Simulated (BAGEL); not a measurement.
# H3S+ (sulfonium) at HF/6-31G(d) (density fitting with qzvpp-jkfit, spherical functions)

What is the vertical singlet–triplet gap of H3S+ (sulfonium) at HF/6-31G* (density fitting with qzvpp-jkfit, spherical functions)? 

The calculation is run with BAGEL 1.2.2.

2 further runs of the same task are left out: 2 that didn't finish.

## 1. The system as given

H3S+ has 4 atoms, charge +1, and is taken as a singlet. SMILES: `[SH3+]`. Geometry: relaxed at GFN2-xTB.

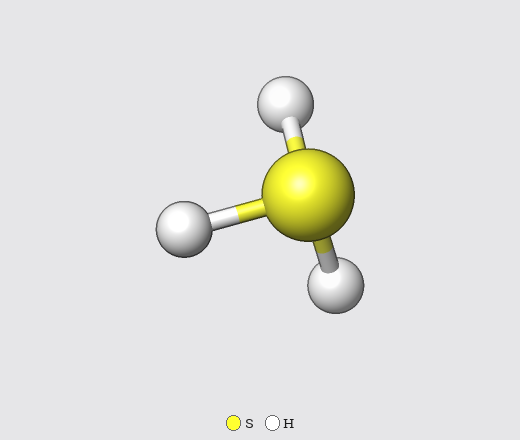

Viewed from a chosen angle; sulfur yellow, hydrogen white.

## 2. The energy at HF/6-31G(d) (density fitting with qzvpp-jkfit, spherical functions)

hf.json reads:

```json
{ "bagel" : [

{
  "title" : "molecule",
  "basis" : "6-31gs.json",
  "df_basis" : "qzvpp-jkfit",
  "angstrom" : true,
  "geometry" : [
    { "atom" : "S", "xyz" : [       0.301620,      -0.100910,      -0.445950 ] },
    { "atom" : "H", "xyz" : [       0.848020,       0.280920,       0.734350 ] },
    { "atom" : "H", "xyz" : [      -0.494150,      -1.037930,       0.125030 ] },
    { "atom" : "H", "xyz" : [      -0.655500,       0.857920,      -0.413440 ] }
  ]
},

{
  "title" : "hf",
  "charge" : 1
},

{
  "title" : "print",
  "file" : "orbitals.molden",
  "orbitals" : true
}

]}
```

The basis set 6-31G* is read from a file made from the Basis Set Exchange's data (not shown).

Launch:

```bash
BAGEL_NUM_THREADS=1 BAGEL hf.json > hf.out
```

The log of the run:

```text
* using 1 threads per process

  ===============================================================
  ===============================================================

  *** Geometry ***

  { "atom" : "S", "xyz" : [      0.569979,     -0.190692,     -0.842723 ] },
  { "atom" : "H", "xyz" : [      1.602526,      0.530862,      1.387720 ] },
  { "atom" : "H", "xyz" : [     -0.933808,     -1.961403,      0.236272 ] },
  { "atom" : "H", "xyz" : [     -1.238715,      1.621234,     -0.781288 ] },

  Number of auxiliary basis functions:      182

  Since a DF basis is specified, we compute 2- and 3-index integrals:
    o Being stored without compression. Storage requirement is 0.001 GB

  Number of basis functions:       24
  Number of electrons      :       19

    * METHOD: MOLECULE                             0.02

  *** RHF ***

  === Nuclear Repulsion ===
    19.5431508050

      * DIIS with orbital gradients will be used.

  === RHF iteration (6-31gs.json) ===
      0       -398.89462189          0.02265663           0.00
      1       -398.93568073          0.00593090           0.00
      2       -398.93817206          0.00161831           0.00
      3       -398.93841363          0.00025910           0.00
      4       -398.93842122          0.00005829           0.00
      5       -398.93842161          0.00000856           0.00
      6       -398.93842162          0.00000191           0.00
      7       -398.93842162          0.00000017           0.00
      8       -398.93842162          0.00000003           0.00
      9       -398.93842162          0.00000001           0.00
    * SCF iteration converged.

    * Permanent dipole moment:
           (    0.387232,    -0.129547,    -0.572624) a.u.

    * METHOD: HF                                   0.03

    * METHOD: PRINT                                0.00

  ===============================================================
```

It took 0.22 s on 1 thread of Arm Neoverse V2, shared host.

## 3. The triplet at the same level

calc.json reads:

```json
{ "bagel" : [

{
  "title" : "molecule",
  "basis" : "6-31gs.json",
  "df_basis" : "qzvpp-jkfit",
  "angstrom" : true,
  "geometry" : [
    { "atom" : "S", "xyz" : [       0.301620,      -0.100910,      -0.445950 ] },
    { "atom" : "H", "xyz" : [       0.848020,       0.280920,       0.734350 ] },
    { "atom" : "H", "xyz" : [      -0.494150,      -1.037930,       0.125030 ] },
    { "atom" : "H", "xyz" : [      -0.655500,       0.857920,      -0.413440 ] }
  ]
},

{ "title" : "uhf", "charge" : 1, "nopen" : 2 },

{ "title" : "print", "file" : "orbitals.molden", "orbitals" : true }

]}
```

The basis set 6-31G* is read from a file made from the Basis Set Exchange's data (not shown).

Launch:

```bash
BAGEL_NUM_THREADS=1 BAGEL calc.json > calc.out
```

The log of the run:

```text
* using 1 threads per process

  ===============================================================
  ===============================================================

  *** Geometry ***

  { "atom" : "S", "xyz" : [      0.569979,     -0.190692,     -0.842723 ] },
  { "atom" : "H", "xyz" : [      1.602526,      0.530862,      1.387720 ] },
  { "atom" : "H", "xyz" : [     -0.933808,     -1.961403,      0.236272 ] },
  { "atom" : "H", "xyz" : [     -1.238715,      1.621234,     -0.781288 ] },

  Number of auxiliary basis functions:      182

  Since a DF basis is specified, we compute 2- and 3-index integrals:
    o Being stored without compression. Storage requirement is 0.001 GB

  Number of basis functions:       24
  Number of electrons      :       19

    * METHOD: MOLECULE                             0.02

  *** Open-shell HF ***

  === Nuclear Repulsion ===
    19.5431508050

      * DIIS with orbital gradients will be used.

  === UHF iteration (6-31gs.json) ===
      0       -398.57187786          0.04493005           0.00
      1       -398.64276245          0.01285776           0.00
      2       -398.64832205          0.00390572           0.00
      3       -398.64934451          0.00196220           0.00
      4       -398.64970054          0.00087579           0.00
      5       -398.64981412          0.00040834           0.00
      6       -398.64984591          0.00013397           0.00
      7       -398.64984927          0.00007007           0.00
      8       -398.64985058          0.00006254           0.00
      9       -398.64985200          0.00006195           0.00
     10       -398.64985380          0.00006255           0.00
     11       -398.64984577          0.00005415           0.00
     12       -398.64983634          0.00001829           0.00
     13       -398.64983606          0.00000529           0.00
     14       -398.64983606          0.00000255           0.00
     15       -398.64983607          0.00000161           0.00
     16       -398.64983607          0.00000096           0.00
     17       -398.64983607          0.00000061           0.00
     18       -398.64983607          0.00000050           0.00
     19       -398.64983607          0.00000050           0.00
     20       -398.64983607          0.00000051           0.00
     21       -398.64983607          0.00000045           0.00
     22       -398.64983607          0.00000024           0.00
     23       -398.64983607          0.00000010           0.00
     24       -398.64983607          0.00000006           0.00
     25       -398.64983607          0.00000004           0.00
     26       -398.64983607          0.00000002           0.00
     27       -398.64983607          0.00000001           0.00
     28       -398.64983607          0.00000001           0.00
    * SCF iteration converged.

    * S^2 (UHF) is 2.0158

    * Permanent dipole moment:
           (    0.223864,    -0.201218,    -0.058134) a.u.

    * METHOD: UHF                                  0.09

    * METHOD: PRINT                                0.00

  ===============================================================
```

Wall time 0.26 s (1 thread of Arm Neoverse V2, shared host).

## 4. What came out

Level: HF/6-31G* (density fitting with qzvpp-jkfit, spherical functions).

```
                                        quantity          value
                           singlet: total energy  -398.93842 Eh
                            singlet: HOMO energy      -21.51 eV
                            singlet: LUMO energy       -3.05 eV
                          singlet: HOMO–LUMO gap       18.46 eV
                           triplet: total energy  -398.64984 Eh
                                   triplet: ⟨S²⟩          2.016
vertical energy of the triplet above the singlet       7.853 eV
```

In words: At this shape the triplet lies 7.85 eV (181 kcal/mol) above the singlet.
